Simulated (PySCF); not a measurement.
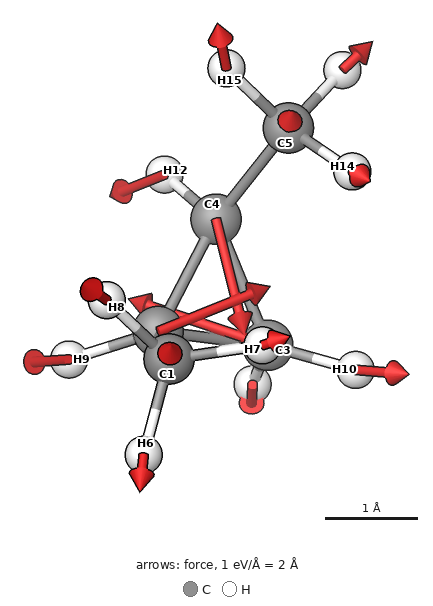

Starting geometry of C5H10 with the computed forces as red arrows. The picture is a ball-and-stick view, seen from a free direction.

The start comes from MMFF94s.

The calculation used PBE0-D3(BJ)/def2-SVP geometry optimisation, gas phase (PySCF). 

Is this structure relaxed? If not, where do the atoms go?

It isn't relaxed: the largest force vector, on a C atom, is 0.85 eV/Å. The final displacements have little in common with the starting forces (cosine between the two patterns 0.24). The energy falls by 5.42 kJ/mol in 9 geometry steps. The largest move after the best rigid fit is that of an H atom, 0.11 Å. Largest moves by element: H 0.11 Å, C 0.04 Å. Among the contacts that change: C–C 1.491 → 1.506 Å, C–H 1.084 → 1.095 Å, C–C 1.513 → 1.507 Å. Bond angles that change, for instance: C–C–H 117.7° → 115.0°, C–C–H 116.8° → 114.3°, C–C–H 111.1° → 113.4°.

The PBE0-D3(BJ)/def2-SVP geometry optimisation behind this (15 atoms in its input) took 47 s of wall time on one thread of Intel Xeon Platinum 8488C, with a peak memory of 0.48 GiB. The host was shared with other jobs.
